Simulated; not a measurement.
**Run report: HfO2, single-point calculation**

The run: single-point calculation of HfO2 (Fm-3m, 3 atoms in the cell). Method and program: DFT PBEsol, spin-orbit coupling, plane waves, PAW.

Figures and captions count atoms from 1; the log counts them from 0 in places.

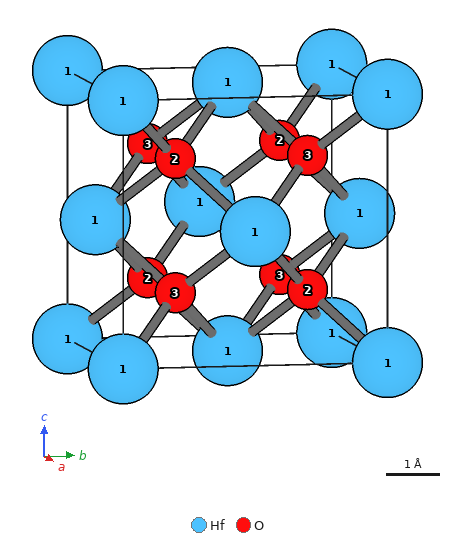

Fig. 1: The structure (ball-and-stick view of the cell 4 times as large as that of the calculation, set on its symmetry axes, seen slightly off an axis; atoms are numbered from 1 in the order of the input).

**Summary**

```tsv
quantity	value
outcome	converged
space group (tolerance 0.01 Å)	Fm-3m (225)
electrons treated	38
free energy	−16743.2270 eV
Fermi energy	17.170 eV
gap on the k-point mesh	3.59 eV
net moment of the cell	0.00 μB
integrated absolute moment	0.00 μB
pressure	−10.39 GPa
largest force (length of the vector)	under 0.001 eV/Å
hardware	4 threads of AMD EPYC (Zen 3), 189 GiB of memory available, shared host
wall time	8 s (CPU time 26 s)
peak memory	0.58 GiB
```

The cell is under a tension of 10.4 GPa at this level, so it is not at its equilibrium volume.

**Input file**
```yaml
crystal:
  lattice:
    - [0.0, 2.5575019374, 2.5575019374]
    - [2.5575019374, 0.0, 2.5575019374]
    - [2.5575019374, 2.5575019374, 0.0]
  atoms:
    - { symbol: Hf, position: [0.0, 0.0, 0.0] }
    - { symbol: O, position: [0.25, 0.25, 0.25] }
    - { symbol: O, position: [0.75, 0.75, 0.75] }
basis:
  ecutwfc: 420
  ecutrho_ratio: 4
kpoints:
  mp_grid: { grid: [8, 8, 8] }
hamiltonian:
  xc: pbesol
scf:
  occupations: { method: gaussian, width: 0.05 }
output:
  forces: true
  stress: true
  eigenvalues: true
  populations: true
  eigenstates:
    kpoints:
      - [0.0, -0.5, -0.5]
      - [0.0, -0.495115531, -0.495115531]
      - [0.0, -0.504884469, -0.504884469]
      - [0.004884469, -0.5, -0.495115531]
      - [-0.004884469, -0.5, -0.504884469]
      - [0.004884469, -0.495115531, -0.5]
      - [-0.004884469, -0.504884469, -0.5]
      - [0.003453841, -0.496546159, -0.493092318]
      - [-0.003453841, -0.503453841, -0.506907682]
      - [0.003453841, -0.493092318, -0.496546159]
      - [-0.003453841, -0.506907682, -0.503453841]
      - [0.006907682, -0.496546159, -0.496546159]
      - [-0.006907682, -0.503453841, -0.503453841]
      - [0.005640099, -0.494359901, -0.494359901]
      - [-0.005640099, -0.505640099, -0.505640099]
      - [0.0, -0.5, -0.5]
      - [0.0, -0.495115531, -0.495115531]
      - [0.0, -0.504884469, -0.504884469]
      - [0.004884469, -0.5, -0.495115531]
      - [-0.004884469, -0.5, -0.504884469]
      - [0.004884469, -0.495115531, -0.5]
      - [-0.004884469, -0.504884469, -0.5]
      - [0.003453841, -0.496546159, -0.493092318]
      - [-0.003453841, -0.503453841, -0.506907682]
      - [0.003453841, -0.493092318, -0.496546159]
      - [-0.003453841, -0.506907682, -0.503453841]
      - [0.006907682, -0.496546159, -0.496546159]
      - [-0.006907682, -0.503453841, -0.503453841]
      - [0.005640099, -0.494359901, -0.494359901]
      - [-0.005640099, -0.505640099, -0.505640099]
    de_dk: true
    e_range: [-2.396707341614, 2.396707341609]
magnetization:
  noncollinear: true
  spin_orbit: true
```

Launch command:
```bash
dft run input.yaml --threads 4 --pin off --max-ram 9216MiB --backend cpu --events-out ev --progress --plain --runs-dir out
```

**What the program printed**
```
Engine: dft, x86_64-unknown-linux-gnu
Pseudopotentials: kind: paw_fr
Pseudopotential: Hf, paw_fr, valence charge 26, recommended cutoff 420 eV (normal), Hf.paw#standard-fr
Pseudopotential: O, paw_fr, valence charge 6, recommended cutoff 420 eV (normal), O.paw#standard-fr
Functional definition: PBEsol
  exchange = pbesol_x
  correlation = pbesol_c
non-collinear run that drives no moment, with spin-orbit: no starting moment large enough to seed its density (crystal.atoms[].spin), no starting occupations that ask for one, no magnetisation constraint and no magnetic field, so the semilocal B_xc is pinned to zero
Crystal: 3 atoms, lattice volume = 33.456 Å³
Basis set: ecut = 420 eV, 645 PW (Γ), exchange–correlation on 50×50×50 points (8 copies of the dense FFT grid, shifted against one another)
Bands: 46, of which v1, the nominal top of the filled ones, is band 38 counted from 1 (37 counted from 0)
Symmetry: 48 space group operations + 48 with time reversal
Magnetic group: BNS 225.117 (UNI 1619), of the structure as read, at distance tolerance 3.2e-5 Å
k-points: 29 of 512
Projection manifold: j_resolved (fully-relativistic pseudo-atomic orbitals)
Non-local potential: Hf, projectors of the file, l = 0: 3, l = 1: 4, l = 2: 4, l = 3: 6
Non-local potential: O, projectors of the file, l = 0: 2, l = 1: 4, l = 2: 2
PAW form: soft (Blöchl's): semilocal exchange-correlation on the pseudo side does not see the compensation charge
PAW frozen core: Hf, regenerated for the run's functional, and the local potential with it (the file was generated under x = pbe(κ = 0.804, μ = 0.2195149727645171), c = pbe(β = 0.06672455060314922))
PAW frozen core: O, regenerated for the run's functional, and the local potential with it (the file was generated under x = pbe(κ = 0.804, μ = 0.2195149727645171), c = pbe(β = 0.06672455060314922))
PAW one-centre angular grid: Hf, 590 points (default); XC on 64 Gauss nodes
PAW one-centre angular grid: O, 110 points (default); XC on 64 Gauss nodes
Initial density: superposition of atomic densities (chi_scale 0.1, normalization cell, long waves kept (reshape's long-wave potential 0.00 eV rms))
Initial wavefunctions: pseudopotential atomic-orbital guess
Functional: x = pbesol(κ = 0.804, μ = 0.12345679012345678), c = pbesol(β = 0.046)
SCF iter   1: F=—  HF=-16743.767893 eV  |F-HF|=—  |Δ(HF+E_count)|=         —  Δρ=8.83e-2  dr2=1.96e0  dr2_m=0.00e0 (ungated)  ethr=3.10e-3  |M|=0.00e0 ∫|m|=0.00e0 μB  |m|>n=0.0e0 m-floor=0.0e0 τ_xc=0.0e0  β_m=0.30  ⟨swp⟩=5.8  Hψ=2692  notcnv=0
preconditioner: auto → none  [insulator: Δε(μ)=2.720 eV  Ē_g=18.766 eV  σ=0.050 eV  W_gap=1.00  n_scr=14 (ndim 8)  ℏωp=38.5 eV  f_vac=0.002  D(μ)=0.00/eV (n_scr^D=0)  ε∞_Penn≈5.2]
SCF iter   2: F=—  HF=-16743.281490 eV  |F-HF|=—  |Δ(HF+E_count)|=   4.86e-1  Δρ=4.30e-2  dr2=4.08e-1  dr2_m=0.00e0 (ungated)  ethr=3.10e-3  |M|=0.00e0 ∫|m|=0.00e0 μB  |m|>n=0.0e0 m-floor=0.0e0 τ_xc=0.0e0  β_m=0.36  ⟨swp⟩=2.3  Hψ=1337  notcnv=0  defer=106
SCF iter   3: F=—  HF=-16743.218658 eV  |F-HF|=—  |Δ(HF+E_count)|=   6.28e-2  Δρ=2.58e-2  dr2=1.07e-1  dr2_m=0.00e0 (ungated)  ethr=1.07e-3  |M|=0.00e0 ∫|m|=0.00e0 μB  |m|>n=0.0e0 m-floor=0.0e0 τ_xc=0.0e0  β_m=0.48  ⟨swp⟩=2.6  Hψ=1075  notcnv=0  defer=106
SCF iter   4: F=—  HF=-16743.224307 eV  |F-HF|=—  |Δ(HF+E_count)|=   5.65e-3  Δρ=5.52e-3  dr2=4.40e-3  dr2_m=0.00e0 (ungated)  ethr=2.80e-4  |M|=0.00e0 ∫|m|=0.00e0 μB  |m|>n=0.0e0 m-floor=0.0e0 τ_xc=0.0e0  β_m=0.60  ⟨swp⟩=2.1  Hψ=1231  notcnv=0  defer=106
SCF iter   5: F=—  HF=-16743.227179 eV  |F-HF|=—  |Δ(HF+E_count)|=   2.87e-3  Δρ=2.05e-3  dr2=6.24e-4  dr2_m=0.00e0 (ungated)  ethr=1.16e-5  |M|=0.00e0 ∫|m|=0.00e0 μB  |m|>n=0.0e0 m-floor=0.0e0 τ_xc=0.0e0  β_m=0.59  ⟨swp⟩=2.0  Hψ=1084  notcnv=0  defer=106
SCF iter   6: F=—  HF=-16743.227015 eV  |F-HF|=—  |Δ(HF+E_count)|=   1.63e-4  Δρ=2.14e-4  dr2=4.84e-6  dr2_m=0.00e0 (ungated)  ethr=1.64e-6  |M|=0.00e0 ∫|m|=0.00e0 μB  |m|>n=0.0e0 m-floor=0.0e0 τ_xc=0.0e0  β_m=0.66  ⟨swp⟩=2.0  Hψ=1127  notcnv=0  defer=106
SCF iter   7: F=—  HF=-16743.227009 eV  |F-HF|=—  |Δ(HF+E_count)|=   6.08e-6  Δρ=2.59e-5  dr2=1.37e-7  dr2_m=0.00e0 (ungated)  ethr=1.27e-8  |M|=0.00e0 ∫|m|=0.00e0 μB  |m|>n=0.0e0 m-floor=0.0e0 τ_xc=0.0e0  β_m=0.75  ⟨swp⟩=2.0  Hψ=1165  notcnv=0  defer=106
SCF iter   8: F=—  HF=-16743.227011 eV  |F-HF|=—  |Δ(HF+E_count)|=   1.36e-6  Δρ=2.63e-6  dr2=1.44e-9  dr2_m=0.00e0 (ungated)  ethr=3.62e-10  |M|=0.00e0 ∫|m|=0.00e0 μB  |m|>n=0.0e0 m-floor=0.0e0 τ_xc=0.0e0  β_m=0.88  ⟨swp⟩=2.7  Hψ=1237  notcnv=0  defer=106
SCF iter   9: F=—  HF=-16743.227011 eV  |F-HF|=—  |Δ(HF+E_count)|=   1.20e-9  Δρ=3.08e-7  dr2=2.09e-11  dr2_m=0.00e0 (ungated)  ethr=3.79e-12  |M|=0.00e0 ∫|m|=0.00e0 μB  |m|>n=0.0e0 m-floor=0.0e0 τ_xc=0.0e0  β_m=0.88  ⟨swp⟩=2.0  Hψ=1087  notcnv=0  defer=106
SCF iter  10: F=-16743.227011 eV  HF=-16743.227011 eV  |F-HF|=0.00e0  |Δ(HF+E_count)|=    0.00e0  Δρ=1.52e-8  dr2=3.45e-14  dr2_m=0.00e0 (ungated)  ethr=1.00e-12  |M|=0.00e0 ∫|m|=0.00e0 μB  |m|>n=0.0e0 m-floor=0.0e0 τ_xc=0.0e0  ⟨swp⟩=11.3  Hψ=3534  notcnv=0
SCF 1 converged in 10 iterations: F = -16743.227011 eV  dr2 = 3.45e-14
  greatest PAW one-centre occupation: 0.998 electrons in one spin orbital (limit 2), on the Hf atom at site 0 (counted from 0), in its partial waves of l = 0
```

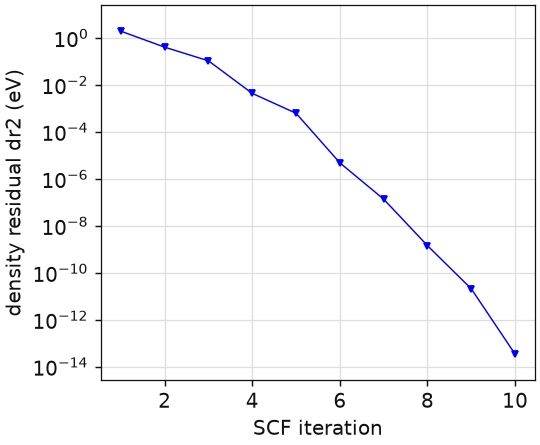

Fig. 2: Convergence of the self-consistent field: density residual dr2 against the SCF iteration. The residual falls at every step.

```
NSCF: frozen V_eff on 30 k-points
SCF converged after 10 iterations
Magnetization: |M| = 0.0000 μB,  M = (+0.0000, +0.0000, +0.0000) μB
Absolute magnetization: 0.0000 μB (∫|m|)
  site 0: m = (+0.0000, +0.0000, +0.0000) μB, |m| = 0.0000 μB  (R = 0.91 Å)
  site 1: m = (+0.0000, +0.0000, +0.0000) μB, |m| = 0.0000 μB  (R = 0.91 Å)
  site 2: m = (+0.0000, +0.0000, +0.0000) μB, |m| = 0.0000 μB  (R = 0.91 Å)
Free energy (F): -16743.227011 eV
Harris-Foulkes:  -16743.227011 eV  (|F-HF|=0.00e0)
Internal energy: -16743.227011 eV  (E = F + TS)
E sigma→0 (E₀):  -16743.227011 eV
Fermi energy:    17.170111 eV
--- Per-component energies (eV) ---
  E_band       = 26.920254
  E_kinetic    = 768.099513
  E_local      = -5814.464582  (includes V_loc(G=0)·N_el)
  E_nonlocal   = -1142.903095
  E_hartree    = 2657.095792
  E_xc         = -442.277796
  E_vxc        = -451.963976  (∫ρ·V_xc dr)
  E_paw        = -7128.005511  (= ΣΔE_a)
  E_vpaw       = 1353.955881  (= ΣTr[D̂ρ^β])
  E_aug_tail   = 0.004940  (compensation charges beyond the density's cutoff)
  E_ewald      = -5642.102885
  E_core_change = 1.326613  (= ΣΔE_core)
  E_smearing   = -0.000000  (= −TS)
  E_closure    = 0.000000  (closes the sum)
  Σ components = -16743.227011   (vs F -16743.227011, Δ=0.00e0)
--- Forces (eV/Å), atoms counted from 1 ---
  atom   1  Hf    -0.00000000     0.00000000     0.00000000
  atom   2  O     -0.00000000     0.00000000    -0.00000000
  atom   3  O      0.00000000     0.00000000     0.00000000
  max |Σ_I F_I| component: 2.60e-18 eV/Å
--- Stress (GPa, compression-positive) ---
      -10.394144      -0.000000       0.000000
        0.000000     -10.394144       0.000000
        0.000000      -0.000000     -10.394144
  P = ⅓ Tr σ = -10.3941 GPa (-103.941 kbar)
--- Band table (eV; the first three rows and the last of 29) ---
  k-point 0: bands = ["-45.6042", "-45.6042", "-19.8878", "-19.8878", "-12.0683", "-12.0683", "-12.0683", "-12.0683", "-3.1886", "-3.1886", "-0.3977", "-0.3977", "3.5480", "3.5480", "3.5480", "3.5480", "3.6730", "3.6730", "5.2589", "5.2589", "5.3051", "5.3051", "5.3051", "5.3051", "5.4419", "5.4419", "10.0745", "10.0745", "10.0745", "10.0745", "10.1161", "10.1161", "14.6529", "14.6529", "14.8060", "14.8060", "14.8060", "14.8060", "19.0993", "19.0993", "19.0993", "19.0993", "20.7685", "20.7685", "25.3685", "25.3685"]
  k-point 1: bands = ["-45.6024", "-45.6024", "-19.8993", "-19.8993", "-12.1308", "-12.1308", "-12.0772", "-12.0772", "-2.9865", "-2.9865", "-0.5345", "-0.5345", "3.5477", "3.5477", "3.5503", "3.5503", "3.6541", "3.6541", "5.2627", "5.2627", "5.3030", "5.3030", "5.3041", "5.3041", "5.4130", "5.4130", "10.2258", "10.2258", "10.2472", "10.2472", "10.5053", "10.5053", "14.2605", "14.2605", "14.4465", "14.4465", "14.5252", "14.5252", "19.3564", "19.3564", "19.3973", "19.3973", "21.3843", "21.3843", "24.7482", "24.7482"]
  k-point 2: bands = ["-45.5980", "-45.5980", "-19.9271", "-19.9271", "-12.2741", "-12.2741", "-12.0987", "-12.0987", "-2.5094", "-2.5094", "-0.8172", "-0.8172", "3.5469", "3.5469", "3.5566", "3.5566", "3.6184", "3.6184", "5.2727", "5.2727", "5.2991", "5.2991", "5.3016", "5.3016", "5.3642", "5.3642", "10.5922", "10.5922", "10.6160", "10.6160", "11.4554", "11.4554", "13.3640", "13.3640", "13.8949", "13.8949", "14.0240", "14.0240", "19.7158", "19.7158", "19.8573", "19.8573", "22.0855", "22.0855", "24.2423", "24.2423"]
  k-point 28: bands = ["-45.5876", "-45.5876", "-19.9907", "-19.9907", "-12.4465", "-12.4465", "-12.2971", "-12.2971", "-1.4106", "-1.4106", "-1.1836", "-1.1836", "3.5587", "3.5587", "3.5613", "3.5613", "3.5677", "3.5677", "5.2882", "5.2882", "5.2941", "5.2941", "5.3032", "5.3032", "5.3097", "5.3097", "10.1198", "10.1198", "10.3054", "10.3054", "12.7268", "12.7268", "12.8952", "12.8952", "13.9568", "13.9568", "15.1702", "15.1702", "19.9765", "19.9765", "20.2936", "20.2936", "22.1407", "22.1407", "22.2914", "22.2914"]
--- Löwdin populations: 3 sites ---
  site symbol       q [e]
     0     Hf     24.5517
     1      O      6.6728
     2      O      6.6728
  spilling = 0.002702 (of n_electrons = 38.000000)
```
